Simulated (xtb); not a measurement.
# GFN2-xTB run of C2H6NPSi (SMILES C#C[SiH](N)P)

Aim: the vertical singlet–triplet gap of C2H6NPSi at GFN2-xTB, from 2 runs. 

Program for the calculation: xtb 6.7.1.

17 further runs of the same task are left out: 17 set aside as unsound or not needed.

## (1) The system as given

C2H6NPSi: 11 atoms, total charge 0, spin state singlet. As SMILES, `C#C[SiH](N)P`. Geometry: relaxed at GFN2-xTB. This is one conformer, not always the lowest.

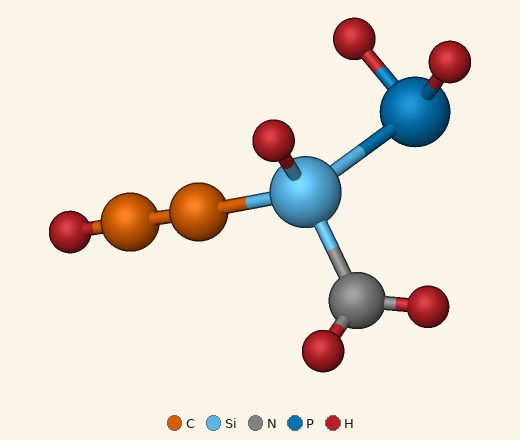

Viewed from a chosen angle; carbon orange, silicon blue, nitrogen grey, phosphorus blue, hydrogen red.

## (2) Energy and gradient at GFN2-xTB

mol.coord reads:

```
$coord
      0.356175579969      4.455596256643      2.605025257319  c
      0.360332977444      2.370604731559      1.703455820521  c
      0.421805768278     -0.796991993061      0.206225811980  si
     -2.289025254759     -2.355940456832      1.077106096514  n
      0.077743332767     -0.392779575003     -4.011208261176  p
      0.331968188313      6.272397850119      3.413620168785  h
      2.808643247248     -2.010630802079      0.996547071821  h
     -3.130369119965     -3.586303342054     -0.102498745000  h
     -2.623072141809     -2.795906493168      2.894644683179  h
      2.073218531327      1.279628045290     -4.221572573369  h
      1.612616685711     -2.439693118676     -4.561345330577  h
$end
```

On the command line:

```
$ xtb --gfn 2 --chrg 0 --grad -- mol.coord > xtb.out 2> xtb.err
```

Output:

```text
* xtb version 6.7.1
[...]
          :  # basis functions                  38          :
[...]
          :  # electrons                        28          :
[...]
          :  Hamiltonian                  GFN2-xTB          :
[...]
          :  net charge                          0          :
          :  unpaired electrons                  0          :
[...]
   *** convergence criteria satisfied after 13 iterations ***
[...]
         ::                     SUMMARY                     ::
         :::::::::::::::::::::::::::::::::::::::::::::::::::::
         :: total energy             -14.436832801674 Eh    ::
         :: gradient norm              0.000776866733 Eh/a0 ::
         :: HOMO-LUMO gap              4.249782501084 eV    ::
         ::.................................................::
         :: SCC energy               -14.676494250905 Eh    ::
         :: -> isotropic ES            0.027862415893 Eh    ::
         :: -> anisotropic ES         -0.000248843928 Eh    ::
         :: -> anisotropic XC          0.010102023436 Eh    ::
         :: -> dispersion             -0.007478788335 Eh    ::
         :: repulsion energy           0.239661449230 Eh    ::
         :: add. restraining           0.000000000000 Eh    ::
         :: total charge              -0.000000000000 e     ::
         :::::::::::::::::::::::::::::::::::::::::::::::::::::
[...]
        14        2.0000           -0.3716760             -10.1138 (HOMO)
        15                         -0.2154994              -5.8640 (LUMO)
[...]
     #   Z          covCN         q      C6AA      α(0)
     1   6 c        1.910    -0.077    33.213     9.307
     2   6 c        1.861    -0.115    34.351     9.467
     3  14 si       3.544     0.498    99.237    19.197
     4   7 n        2.542    -0.388    30.063     8.143
     5  15 p        2.882    -0.279   173.401    23.662
     6   1 h        0.928     0.077     2.008     2.216
     7   1 h        0.914    -0.063     4.439     3.295
     8   1 h        0.861     0.162     1.320     1.800
     9   1 h        0.861     0.148     1.412     1.861
    10   1 h        0.977     0.020     2.731     2.582
    11   1 h        0.977     0.017     2.766     2.599
[...]
     #   Z sym  total        # sym  WBO       # sym  WBO       # sym  WBO
 ---------------------------------------------------------------------------
     1   6 c    3.974 --     2 c    2.923     6 h    0.966
     2   6 c    3.950 --     1 c    2.923     3 si   0.905
     3  14 si   3.892 --     4 n    1.169     2 c    0.905     5 p    0.878
                             7 h    0.850
     4   7 n    3.230 --     3 si   1.169     9 h    0.972     8 h    0.961
     5  15 p    3.019 --    10 h    0.989    11 h    0.986     3 si   0.878
     6   1 h    0.994 --     1 c    0.966
     7   1 h    0.996 --     3 si   0.850
     8   1 h    0.974 --     4 n    0.961
     9   1 h    0.978 --     4 n    0.972
    10   1 h    1.000 --     5 p    0.989
    11   1 h    0.999 --     5 p    0.986
 ---------------------------------------------------------------------------
[...]
molecular dipole:
                 x           y           z       tot (Debye)
 q only:        0.026      -0.393       0.859
   full:        0.228      -0.526       0.677       2.256
molecular quadrupole (traceless):
[...]
          | TOTAL ENERGY              -14.436832801674 Eh   |
          | GRADIENT NORM               0.000776866733 Eh/α |
          | HOMO-LUMO GAP               4.249782501084 eV   |
           -------------------------------------------------
[...]
```

Standard error:

```text
normal termination of xtb
```

Run time: 0.052 s. Hardware: 1 thread of Intel Xeon Platinum 8488C (Sapphire Rapids), shared host.

## (3) The triplet

start.xyz reads:

```xyz
11

C      0.188480     2.357800     1.378520
C      0.190680     1.254470     0.901430
Si     0.223210    -0.421750     0.109130
N     -1.211300    -1.246710     0.569980
P      0.041140    -0.207850    -2.122640
H      0.175670     3.319210     1.806410
H      1.486270    -1.063980     0.527350
H     -1.656520    -1.897790    -0.054240
H     -1.388070    -1.479530     1.531780
H      1.097100     0.677150    -2.233960
H      0.853360    -1.291030    -2.413760
```

On the command line:

```
$ xtb --gfn2 --grad -u 2 -- start.xyz | tee xtb.out
```

Output, cut to the lines that bear on the results:

```text
* xtb version 6.7.1
[...]
          :  # basis functions                  38          :
[...]
          :  # electrons                        28          :
[...]
          :  Hamiltonian                  GFN2-xTB          :
[...]
          :  net charge                          0          :
          :  unpaired electrons                  2          :
[...]
   *** convergence criteria satisfied after 19 iterations ***
[...]
         ::                     SUMMARY                     ::
         :::::::::::::::::::::::::::::::::::::::::::::::::::::
         :: total energy             -14.272013213007 Eh    ::
         :: gradient norm              0.103288915962 Eh/a0 ::
         :: HOMO-LUMO gap              0.264658066461 eV    ::
         ::.................................................::
         :: SCC energy               -14.511674662244 Eh    ::
         :: -> isotropic ES            0.025067661055 Eh    ::
         :: -> anisotropic ES         -0.001359958320 Eh    ::
         :: -> anisotropic XC          0.007842248052 Eh    ::
         :: -> dispersion             -0.007351831969 Eh    ::
         :: repulsion energy           0.239661449237 Eh    ::
         :: add. restraining           0.000000000000 Eh    ::
         :: total charge              -0.000000000007 e     ::
         :::::::::::::::::::::::::::::::::::::::::::::::::::::
[...]
        15        0.9940           -0.2130308              -5.7969 (HOMO)
        16        0.0059           -0.2033048              -5.5322 (LUMO)
[...]
molecular dipole:
                 x           y           z       tot (Debye)
 q only:        0.136      -0.518       0.654
   full:        0.240      -0.892       0.025       2.349
molecular quadrupole (traceless):
[...]
          | TOTAL ENERGY              -14.272013213007 Eh   |
          | GRADIENT NORM               0.103288915962 Eh/α |
          | HOMO-LUMO GAP               0.264658066461 eV   |
           -------------------------------------------------
[...]
```

Standard error:

```text
normal termination of xtb
```

Run time: 0.06 s. Hardware: 1 thread of Intel Xeon Platinum 8488C (Sapphire Rapids), shared host.

## (4) Summary of results

Level: GFN2-xTB.

| quantity | value |
| --- | --- |
| singlet: total energy | -14.43683 Eh |
| singlet: dipole moment | 2.26 D |
| singlet: HOMO energy | -10.11 eV |
| singlet: LUMO energy | -5.86 eV |
| singlet: HOMO–LUMO gap | 4.25 eV |
| singlet: dispersion energy | -19.64 kJ/mol |
| singlet: largest force on an atom | 0.021 eV/Å |
| singlet: mean polarisability (D4 model) | 84.1 bohr³ |
| triplet: total energy | -14.27201 Eh |
| triplet: dipole moment | 2.35 D |
| triplet: HOMO energy (partly filled) | -5.80 eV |
| triplet: LUMO energy | -5.53 eV |
| triplet: dispersion energy | -19.30 kJ/mol |
| triplet: largest force on an atom | 2.986 eV/Å |
| triplet: mean polarisability (D4 model) | 83.8 bohr³ |
| vertical energy of the triplet above the singlet | 4.485 eV |

In words: The method runs without spin polarisation, so open shells lack the exchange term that lowers high spin: such gaps come out too high and can have the wrong sign. At this shape the triplet lies 4.48 eV (103 kcal/mol) above the singlet. Mulliken charges (singlet) run from -0.39 on N4 to +0.50 on Si3. Mulliken charges (triplet) run from -0.38 on N4 to +0.44 on Si3.
